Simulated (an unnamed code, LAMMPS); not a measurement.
# Site preference of N in place of O in glassy 45P2O5-55ZnO (mol %) (85 atoms), part 2 of 3

At which site of glassy 45P2O5-55ZnO (mol %) (85 atoms) does N in place of O cost least, and what about the site decides it?

unnamed code; Kohn-Sham DFT, PBE, PAW (set soft_2), plane waves.

The cell: 18 P, 11 Zn and 56 O. The quench rate of 500 K/ps is many orders above laboratory rates. The network of bonds at the start is that of the classical potential that made the cell. The Brillouin zone is sampled at Γ only, in a cell whose shortest periodic width is 11 Å.

So far. Step 2 (Single point at the start): The r.m.s. force at the start is 1.2 eV/Å. Step 3 (Relaxation): The relaxation converged after 27 steps, 9.09 eV below its start, with a largest force component of 0.032 eV/Å.

## 4. Single point at the relaxed geometry

One more single point at the end of the walk gives the fuller output and checks the residual forces.

Input file input.yaml:

```yaml
crystal:
  lattice:
    - [10.56003, 0.0, 0.0]
    - [0.0, 10.56003, 0.0]
    - [0.0, 0.0, 10.56003]
  atoms:
    - { symbol: P, position: [0.61716, 0.92555, 0.51979] }
    - { symbol: P, position: [0.37078, 0.31526, 0.41883] }
    - { symbol: P, position: [0.7373, 0.89381, 0.26121] }
    - { symbol: P, position: [0.41379, 0.13558, 0.20663] }
    - { symbol: P, position: [0.59872, 0.3046, 0.84204] }
    - { symbol: P, position: [0.09274, 0.98272, 0.46105] }
    [... 73 atom lines left out ...]
    - { symbol: O, position: [0.0593, 0.85585, 0.40653] }
    - { symbol: O, position: [0.82451, 0.78686, 0.22558] }
    - { symbol: O, position: [0.64931, 0.29025, 0.42961] }
    - { symbol: O, position: [0.84227, 0.29909, 0.27145] }
    - { symbol: O, position: [0.6076, 0.60747, 0.43319] }
    - { symbol: O, position: [0.33292, 0.15508, 0.72724] }
kpoints:
  mp_grid: { grid: [1, 1, 1] }
hamiltonian:
  xc: pbe
scf:
  occupations: { method: fermi_dirac, width: 0.05 }
output:
  forces: true
  stress: true
  populations: true
  dos:
    method: { smearing: { sigma: 0.1 } }
    de: 0.1
    projected: { site_lists: { O: [O], P: [P], Zn: [Zn] } }
  eigenvalues: true
  write_density: true
  write_potential: true
  volumetric_format: npy
```

Command:

```console
> dft run input.yaml --threads 4 --pin off --max-ram 8192MiB --backend cpu --events-out ev --progress --plain --runs-dir out
```

Numbers of over 12 decimals in the logs are rounded to 6 here.

What it wrote:

```text
[...]
Crystal: 85 atoms, lattice volume = 1177.594 Å³
Basis set: ecut = 420 eV, 22983 PW (Γ), exchange–correlation on 144×144×144 points (8 copies of the dense FFT grid, shifted against one another)
Bands: 364, of which v1, the nominal top of the filled ones, is band 279 counted from 1 (278 counted from 0)
Symmetry: 1 space group operations
[...]
k-points: 1
[...]
SCF iter   1: F=—  HF=-81910.731515 eV  |F-HF|=—  |Δ(HF+E_count)|=         —  Δρ=3.25e-3  dr2=1.78e-1  ethr=1.77e-3  ⟨swp⟩=6.0  Hψ=1686  notcnv=0  defer=73
[...]
SCF iter  10: F=-81910.700484 eV  HF=-81910.700484 eV  |F-HF|=5.07e-8  |Δ(HF+E_count)|=   5.71e-8  Δρ=2.69e-6  dr2=7.17e-8  ethr=1.79e-11  ⟨swp⟩=23.0  Hψ=3789  notcnv=0
SCF 1 converged in 10 iterations: F = -81910.700484 eV  dr2 = 7.17e-8
[...]
WARN: The input density's exchange-correlation potential varies sharply where the density is thin. Do not read a vacuum level from v_tot or v_xc, or from such a field of the output density. On a cell that repeats whose density bears no net charge and no dipole along the vacuum's axis use v_es (v_loc + v_h of the components); [...]
SCF converged after 10 iterations
Free energy (F): -81910.700484 eV
[...]
Internal energy: -81910.700484 eV  (E = F + TS)
E sigma→0 (E₀):  -81910.700484 eV
Fermi energy:    4.954133 eV
[...]
--- Forces (eV/Å), atoms counted from 1 ---
  atom   1  P      0.00263040    -0.02221396    -0.00869201
  atom   2  P     -0.02695449     0.00350970    -0.02155408
  atom   3  P     -0.00354924     0.00058514    -0.02297883
  atom   4  P     -0.01718713    -0.02100577    -0.00650939
  atom   5  P     -0.00040223    -0.02270365     0.01329267
  atom   6  P     -0.02075228    -0.00596516    -0.00389222
  atom   7  P      0.00060893    -0.00231946    -0.00510776
  atom   8  P     -0.02377916     0.01878767    -0.00280566
  atom   9  P      0.00223563     0.02553295    -0.00067104
  atom  10  P      0.03024120    -0.00618658    -0.01672436
  atom  11  P     -0.01610122    -0.00860688    -0.00258608
  atom  12  P     -0.01638754    -0.00636747    -0.00603823
  atom  13  P      0.00420754    -0.00473242     0.01171860
  atom  14  P     -0.00476549     0.00080783     0.02756558
[...]
atom  84  O      0.00647622    -0.01547449    -0.00736121
  atom  85  O      0.00545480    -0.00823949    -0.00047267
  max |Σ_I F_I| component: 7.27e-5 eV/Å
--- Stress (GPa, compression-positive) ---
        1.956697       0.256970       1.030071
        0.256966       1.226466      -0.974602
        1.030072      -0.974598       0.618968
  P = ⅓ Tr σ = 1.2674 GPa (12.674 kbar)
--- Band table (eV) ---
[...]
--- Löwdin populations: 85 sites ---
  site symbol       q [e]
     0      P      2.8171
     1      P      2.8229
     2      P      2.8157
[...]
84      O      6.8493
  spilling = 0.014837 (of n_electrons = 558.000000)
```

Wall time 15 s (4 threads of AMD EPYC 7R13 (Zen 3), shared host); peak memory 1.6 GiB; 56 s of CPU time.

The program notes that the exchange-correlation potential is rough where the density is thin.

Numbers from this run:

```yaml
free_energy: -81910.7005 eV
free_energy_per_atom: -963.6553 eV/atom
scf_cycles: 10
pressure: 1.267 GPa
r_m_s_force_component: 0.00967 eV/Å
longest_force: 0.03511 eV/Å
fermi_energy: 4.954 eV
spacing_of_highest_filled_and_lowest_empty_level: 3.048 eV
spilling_of_the_projection: 0.01484
```

Löwdin charges by element and coordination (they lack the spilled electrons, 0.097 e an atom on average):

```csv
element,coordination,atoms,mean charge (e),spread,least,most
O,all,56,-0.853,0.0906,-0.990,-0.676
O,1,3,-0.840,0.008,-0.851,-0.832
O,2,49,-0.843,0.0887,-0.968,-0.676
O,3,4,-0.983,0.007,-0.990,-0.974
P,all,18,2.18,0.0297,2.12,2.23
Zn,all,11,1.53,0.0129,1.51,1.55
Zn,3,3,1.52,0.0087,1.51,1.53
Zn,4,8,1.53,0.0134,1.51,1.55
```

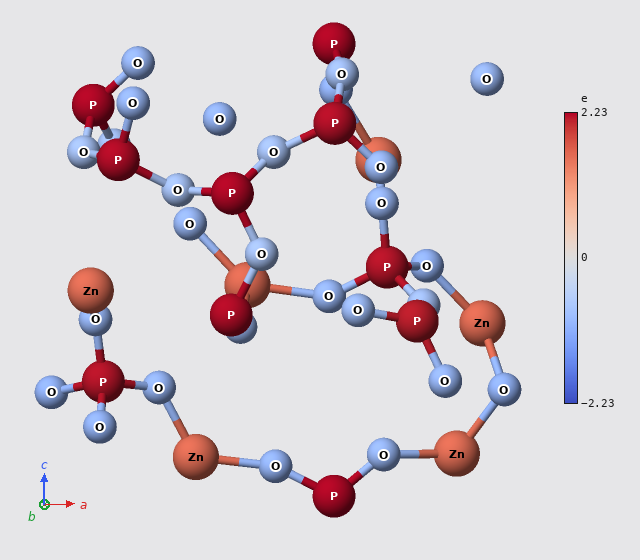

Atoms coloured by Löwdin charge. Drawn is a slice 5 Å thick, seen along the normal of the ac plane. Bonds to atoms that aren't drawn are left out.

States in the cell by windows of 1 eV, zero at the Fermi level; the larger projections on atomic orbitals stand beside the total:

```csv
from (eV),to (eV),total,O p,Zn d,P p
-10,-9,19.2,11.9,2.2,1.8
-9,-8,36.6,21.9,7.1,3.3
-8,-7,51.7,24.1,21.6,2.8
-7,-6,80.5,29.7,45.4,1.9
-6,-5,61.1,35.9,18.8,2.2
-5,-4,55.6,43.7,6.9,1.9
-4,-3,64.4,56.0,4.9,1.2
-3,-2,33.9,30.9,1.7,0.4
-2,-1,8.4,7.9,0.2,0.1
-1,1,0.0,0.0,0.0,0.0
1,2,2.0,0.1,0.0,0.0
2,3,5.8,0.8,0.0,0.4
3,4,14.5,1.7,0.0,1.6
4,5,17.7,2.5,0.0,3.8
```

Between -26 and -10 eV lie 147 more states.

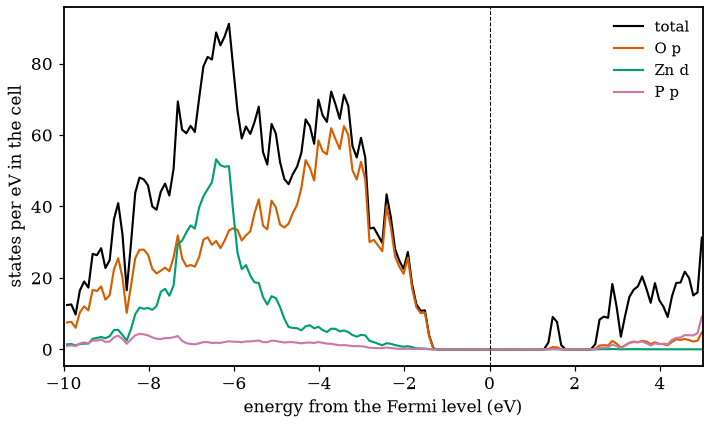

Total and projected density of states, with the broadening of the input.

The levels nearest the highest filled one (over half full), pooled over k-points and spins:

```csv
level less the highest filled one (eV),occupation
-0.570,2
-0.455,2
-0.378,2
-0.345,2
-0.177,2
0,2
3.05,0
4.16,0
4.39,0
4.46,0
4.75,0
4.89,0
```

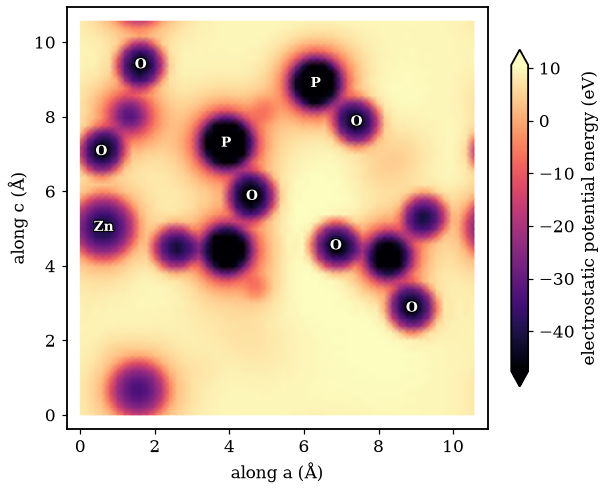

Electrostatic potential energy in the ac plane at fractional y = 0.289, with atoms of P and Zn and O within 0.2 Å of it. With pseudopotentials it is smooth inside the atoms' cores, unlike the true potential.

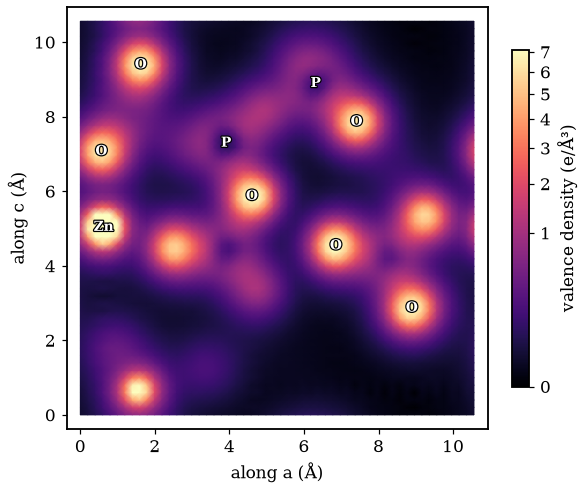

Valence density in the ac plane at fractional y = 0.289, with atoms of P and Zn and O within 0.2 Å of it. It is the smooth field of the valence electrons, not physical close to the nuclei. The colour scale is stretched toward low values.

Filled and empty levels are parted by 3.05 eV (at Γ alone); a semilocal functional tends to put such gaps too low. In a disordered cell it changes from sample to sample, and tail or defect levels can set it. Mean Löwdin charges: O -0.85, P +2.18, Zn +1.53 e (they miss 1.5 % of the electrons, so they add up to more than the cell's charge).

## 5. N on a site of O, site O46

The site has 1 bonded neighbour (P) at 1.47 Å on average, by cutoffs that count no bonds between two metal atoms or like ions. The change is made in the relaxed cell and the atoms are relaxed again, with spin allowed.

Input file input.yaml:

```yaml
crystal:
  lattice:
    - [10.56003, 0.0, 0.0]
    - [0.0, 10.56003, 0.0]
    - [0.0, 0.0, 10.56003]
  atoms:
    [... atom lines 1 to 42 left out ...]
    - { symbol: O, position: [0.05355, 0.27023, 0.66921] }
    - { symbol: O, position: [0.05734, 0.48772, 0.76572] }
    - { symbol: O, position: [0.93158, 0.92546, 0.96052] }
    - { symbol: "N", position: [0.56161, 0.18651, 0.90653], spin: 0.6 }
    - { symbol: O, position: [0.46783, 0.35944, 0.77469] }
    - { symbol: O, position: [0.78726, 0.02537, 0.26914] }
    - { symbol: O, position: [0.43603, 0.28867, 0.55543] }
    [... atom lines 50 to 85 left out ...]
magnetization:
  spin_polarized: true
kpoints:
  mp_grid: { grid: [1, 1, 1] }
hamiltonian:
  xc: pbe
scf:
  occupations: { method: fermi_dirac, width: 0.025 }
  lower_state_search: "off"
output:
  forces: true
  eigenvalues: true
relax:
  f_tol: 0.05
  max_steps: 90
```

What it wrote:

```text
[...]
Pseudopotentials: kind: paw
Pseudopotential: P, paw, valence charge 5, recommended cutoff 420 eV (normal), P.paw
Pseudopotential: Zn, paw, valence charge 12, recommended cutoff 420 eV (normal), Zn.paw
Pseudopotential: O, paw, valence charge 6, recommended cutoff 420 eV (normal), O.paw
Pseudopotential: N, paw, valence charge 5, recommended cutoff 420 eV (normal), N.paw
[... 5 lines on functional and potentials left out ...]
Crystal: 85 atoms, lattice volume = 1177.594 Å³
Basis set: ecut = 420 eV, 22983 PW (Γ), exchange–correlation on 144×144×144 points (8 copies of the dense FFT grid, shifted against one another)
Bands: 365, of which v1, the nominal top of the filled ones, is band 279 counted from 1 (278 counted from 0)
Symmetry: 1 space group operations
Space group: P1 (ITA 1), of the structure as read, at distance tolerance 1.1e-4 Å
Magnetic group: BNS 1.1 (UNI 1), of the structure as read, at distance tolerance 1.1e-4 Å
k-points: 1
[... 9 lines on functional and potentials left out ...]
Initial density: superposition of atomic densities (chi_scale 0.1, normalization cell, long waves kept (reshape's long-wave potential 0.95 eV rms))
Starting moments: Σ|m| = 1.2 μB on 2 of 85 sites
Initial wavefunctions: pseudopotential atomic-orbital guess
[...]
SCF iter   1: F=—  HF=-81777.517824 eV  |F-HF|=—  |Δ(HF+E_count)|=         —  Δρ=6.21e-2 (↑6.04e-2 ↓6.21e-2)  dr2=1.76e2  dr2_m=2.73e-1  M=0.473 μB ∫|m|=0.582 μB  β_m=0.30  ethr=3.10e-3  ⟨swp⟩=7.0  Hψ=3483  notcnv=0  defer=36
preconditioner: auto → Kerker (q_TF=auto, 2.408 Å⁻¹)  [metal: Δε(μ)=0.050 eV  Ē_g=16.763 eV  σ=0.025 eV  W_gap=0.46  n_scr=256 (ndim 8)  ℏωp=25.5 eV  f_vac=0.140  D(μ)=16.64/eV (n_scr^D=80)]
spin=Collinear: Kerker preconditioning applied to the charge; magnetization (m = ρ↑ − ρ↓) channel mixes plain (no charge-response kernel on spin).
SCF iter   2: F=—  HF=-81746.147016 eV  |F-HF|=—  |Δ(HF+E_count)|=    3.14e1  Δρ=3.59e-2 (↑3.53e-2 ↓3.59e-2)  dr2=6.83e1  dr2_m=2.69e-1  M=1.000 μB ∫|m|=1.048 μB  β_m=0.30  ethr=3.10e-3  ⟨swp⟩=3.0  Hψ=1374  notcnv=0  defer=164
preconditioner: auto → Resta (q_TF=auto, 2.408 Å⁻¹)  ε∞=3.5  [insulator: Δε(μ)=0.194 eV  Ē_g=16.144 eV  σ=0.025 eV  W_gap=0.96  n_scr=256 (ndim 8)  ℏωp=25.5 eV  f_vac=0.142  D(μ)=1.58/eV (n_scr^D=0)  ε∞_Penn≈3.5]
spin=Collinear: Resta preconditioning applied to the charge; magnetization (m = ρ↑ − ρ↓) channel mixes plain (no charge-response kernel on spin).
SCF iter   3: F=—  HF=-81729.390414 eV  |F-HF|=—  |Δ(HF+E_count)|=    1.68e1  Δρ=1.60e-2 (↑1.51e-2 ↓1.60e-2)  dr2=1.55e1  dr2_m=1.55e-1  M=1.000 μB ∫|m|=1.034 μB  β_m=0.30  ethr=3.10e-3  ⟨swp⟩=4.0  Hψ=1142  notcnv=0  defer=164
[...]
relax step  15: F+E_penalty+E_count = -81725.28928002 eV  Δ(F+E_penalty+E_count) = +1.809e-1 eV  max|allowed force component| = 3.886e0 eV/Å  Δτ_max = 0.1949 Å  (20 SCF iters, dr2 threshold 1.00e-4 eV, rejected (line search))
relax step  20: F+E_penalty+E_count = -81726.25780598 eV  Δ(F+E_penalty+E_count) = -8.112e-2 eV  max|allowed force component| = 6.321e-1 eV/Å  Δτ_max = 0.2000 Å  (16 SCF iters, dr2 threshold 1.00e-4 eV, accepted)
relax step  25: F+E_penalty+E_count = -81726.60018761 eV  Δ(F+E_penalty+E_count) = -6.229e-2 eV  max|allowed force component| = 2.723e-1 eV/Å  Δτ_max = 0.2000 Å  (20 SCF iters, dr2 threshold 1.89e-5 eV, accepted)
relax step  30: F+E_penalty+E_count = -81726.74960274 eV  Δ(F+E_penalty+E_count) = -4.319e-2 eV  max|allowed force component| = 4.109e-1 eV/Å  Δτ_max = 0.0802 Å  (16 SCF iters, dr2 threshold 1.00e-4 eV, accepted)
relax step  32: F+E_penalty+E_count = -81726.80163420 eV  Δ(F+E_penalty+E_count) = -2.504e-2 eV  max|allowed force component| = 3.635e-1 eV/Å  Δτ_max = 0.0454 Å  (14 SCF iters, dr2 threshold 9.68e-5 eV, accepted)
[...]
spin=Collinear: Resta preconditioning applied to the charge; magnetization (m = ρ↑ − ρ↓) channel mixes plain (no charge-response kernel on spin).
[...]
Step cancelled. What follows is not a result of the run: it is the report of the last solve that finished, which converged after 14 SCF iterations.
Magnetization: 0.9924 μB (278.9962 up, 278.0038 down)
Absolute magnetization: 1.1032 μB (∫|ρ↑−ρ↓|, with the PAW one-centre terms)
Spin contamination: 0.0030 ħ² per cell (⟨S²⟩ above its minimum at these occupations)
Per-site moments (μB) at R_I (Å): [(9.206691172432207e-7, 0.616218), (-1.2340517323511449e-5, 0.612705), (-0.000123865, 0.624043), (-6.806164677508656e-6, 0.611618), (-2.0433793291565005e-5, 0.615635), [...]
Free energy (F): -81726.801634 eV
Harris-Foulkes:  -81726.801635 eV  (|F-HF|=9.19e-7)
Internal energy: -81726.762728 eV  (E = F + TS)
E sigma→0 (E₀):  -81726.782181 eV
Entropy (-TS):   -0.038907 eV (-0.458 meV/atom)
Fermi energy:    2.963500 eV
--- Per-component energies (eV) ---
[...]
Σ components = -81726.801634   (vs F -81726.801634, Δ=0.00e0)
--- Forces (eV/Å), atoms counted from 1 ---
  atom   1  P      0.03956653     0.01939299    -0.00049797
  atom   2  P      0.06152250     0.06277903    -0.00401293
  atom   3  P     -0.05866248     0.04677290    -0.04029519
  atom   4  P     -0.00236020     0.04965715     0.01823871
[...]
atom  85  O      0.04693261    -0.01847307     0.00903522
  max |Σ_I F_I| component: 3.25e-4 eV/Å
--- Band table (eV) ---
  k-point 0 ↑: bands = ["-19.7808", "-19.6130", "-19.0684", "-18.9697", [... 349 levels ...], "12.8800", "12.8980", "12.9456", "12.9616", "12.9801", "13.0977", "13.1358", "13.1983", "13.2394", "13.3172", "13.3739", "13.4139"]
  k-point 0 ↓: bands = ["-19.7800", "-19.6126", "-19.0677", "-18.9691", [... 349 levels ...], "12.8943", "12.9033", "12.9536", "12.9670", "12.9899", "13.1039", "13.1442", "13.2071", "13.2462", "13.3229", "13.3818", "13.4187"]
End of that report.
Error: SIGTERM received: cancelled by the caller after 13 completed SCF iterations
```

Run time: 17 min. Hardware: 4 threads; peak memory 2.6 GiB.

The relaxation was stopped at its limit after 32 steps, 2.77 eV below its start, with a largest force component of 0.36 eV/Å.

Local excerpt of 10 atoms (numbers count through the whole input) about the N atom, after relaxation; x, y, z are measured from there.

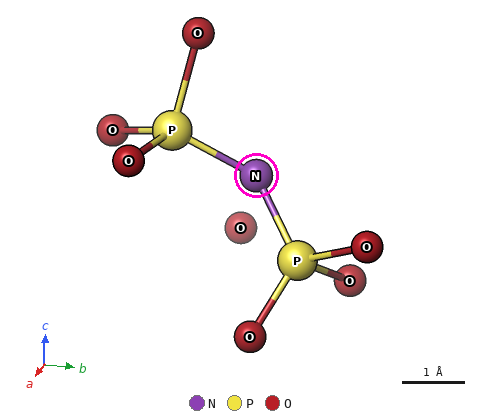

The atoms of the table, within 2.9 Å (arrows a, b, c point along x, y, z); some may hide others; the central atom is ringed.

```csv
atom,x,y,z,distance (Å),bonds
N46,0.00,0.00,0.00,0.00,2
P11,0.26,-1.36,0.71,1.56,4
P5,0.63,0.87,-1.15,1.57,4
O47,-0.73,1.45,-1.87,2.48,2
O36,-0.02,-1.05,2.31,2.54,2
O50,1.31,2.16,-0.55,2.59,2
O76,1.83,-1.72,0.66,2.60,2
O79,-0.60,-2.53,0.30,2.62,2
O38,1.51,0.32,-2.23,2.71,2
O85,-2.27,-0.72,-1.71,2.93,2
```

The column of bonds counts only the pairs O-P within 2.08 Å, O-Zn within 2.50 Å, P-N within 1.98 Å; other neighbours, such as metal atoms beside each other in a compound, aren't counted, and periodic images can show an atom twice.

The largest move is 1.30 Å, by P11.

## 6. N on a site of O, site O59

The site has 3 bonded neighbours (Zn2P) at 1.87 Å on average. 

Input and log are left out; they have the form of those shown for this kind of step.

Run time: 9.7 min. Hardware: 4 threads of AMD EPYC 7R13 (Zen 3), shared host; peak memory 2.6 GiB.

The relaxation converged after 25 steps, 0.445 eV below its start, with a largest force component of 0.039 eV/Å.

(Continued in part 3 of 3.)

[Logs are printed without paths, hosts, clocks, repeated set-up lines and the standing remarks that a program may print on its own settings, such as how far it seeks lower states.]

[Hosts, paths, dates, database ids (printed as entryN), source tags and the programs' standing remarks are cut or masked in the printed files.]
